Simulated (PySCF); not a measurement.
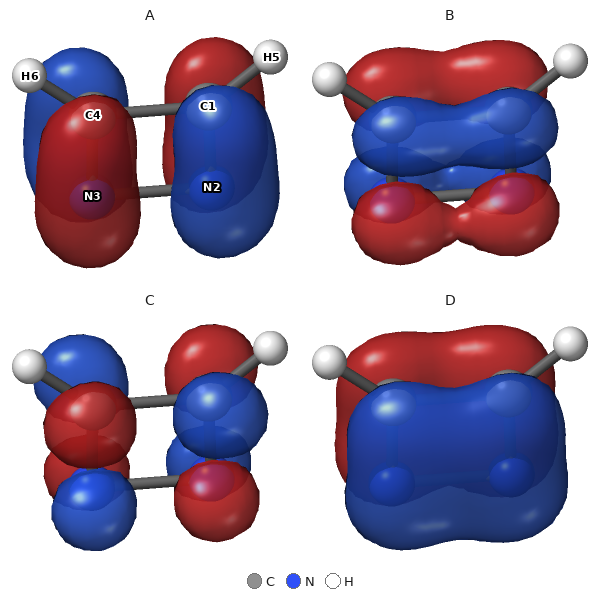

*C2H2N2, SMILES `C1=NN=C1`. Natural orbitals of the π active space, CASSCF(4,4), singlet state, in random order.*

Computed with PySCF, def2-TZVP basis, geometry: GFN2-xTB. No frequency check shows the geometry to be a minimum.

Cartesian coordinates (Å):

```
C1       0.7514    0.5883    0.0000
N2       0.7777   -0.6884    0.0000
N3      -0.7777   -0.6884    0.0000
C4      -0.7514    0.5883    0.0000
H5       1.5675    1.2893    0.0000
H6      -1.5675    1.2893    0.0000
```

### Which orbitals are strongly, which singly and which weakly occupied?

Strongly: D (1.92), A (1.85). Weakly: B (0.15), C (0.08). Broadly, orbitals with more nodes between bonded atoms hold fewer electrons.

### How multiconfigurational is the state?

The leading determinant weighs 0.89; the effective number of unpaired electrons, Σ n²(2−n)², is 0.21; the most occupied of the weakly occupied orbitals holds 0.15 e, as in an ordinary closed-shell π system. The active space lowers the energy by 2.08 eV against Hartree–Fock.

### Where does the lowest triplet lie relative to the singlet, at this geometry and within this active space?

2.13 eV above it by strongly contracted NEVPT2 (+2.46 eV by CASSCF); a small basis tends to put such gaps a few tenths of an eV too high. This is a vertical energy for π states alone; a state that uses lone pairs or σ orbitals may lie lower.

The PySCF run behind this (6 atoms in its input) took 13 s of wall time on one thread of Intel Xeon 6975P-C (Granite Rapids). The host was shared, so the time is rough.
